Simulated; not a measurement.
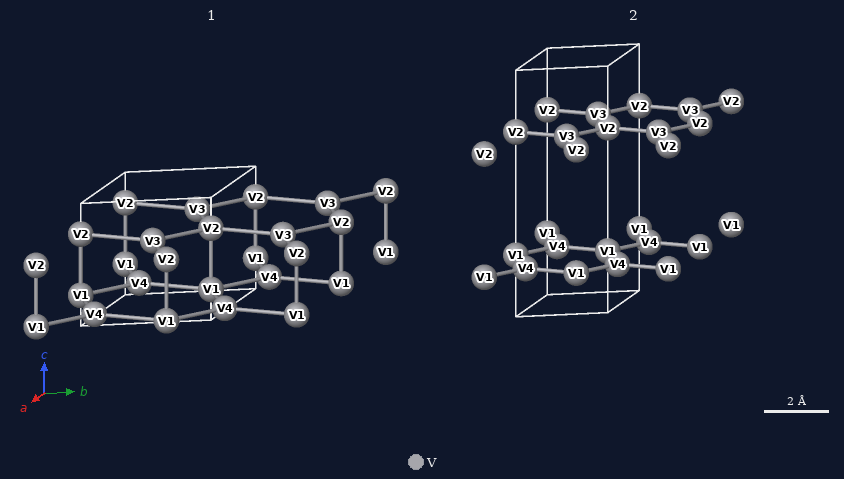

Two geometries of solid V (built on the graphite_194 type) (coarse preliminary run), drawn at one scale. One is the start of a relaxation, the other its converged end. The picture is a ball-and-stick view of the cell of the calculation, repeated 2 × 2 × 1 with one cell outlined, seen slightly off an axis.

Method: DFT PBEsol, scalar-relativistic, plane waves, PAW. Settings: plane-wave cutoff 420 eV; k-point mesh 6 × 6 × 2; occupations gaussian; smearing width 0.1 eV; no spin polarisation; cell and atoms relaxed; force threshold 0.04 eV/Å; at most 70 steps.

### Which of the two is the end point?

Structure 1 is the relaxed one. Case: graphite type (P6_3/mmc, No. 194). The atoms keep their places relative to the cell (all moves are under 0.005 Å). The volume changes by −0.3 %, with a = b 2.938 → 4.160 Å (+41.6 %), c 8.002 → 3.978 Å (−50.3 %). Some distances before and after: V1–V2 4.001 → 1.989 Å, V1–V1 2.938 → 4.160 Å, V1–V4 1.696 → 2.402 Å. New bonds form: V1–V2 (4.00 → 1.99 Å). The space group stays P6_3/mmc (No. 194). Over 22 accepted moves (25 points after the start) the energy falls by 3973 meV per atom. All forces vanish by symmetry, so only the cell relaxes. The pressure goes from 89.06 to 0.23 GPa. The SCF was repeated 3 times at an unchanged geometry on a basis and grid sized afresh for the cell, which shifted the energy by 200 meV per atom at most.

Limits of the set-up: the k-point mesh is coarse for a cell with partly filled bands.

Time and hardware: the PBEsol cell relaxation behind this (4 atoms in its input) needed 27 s (wall time) on one thread (processor not recorded). The program was a development build.
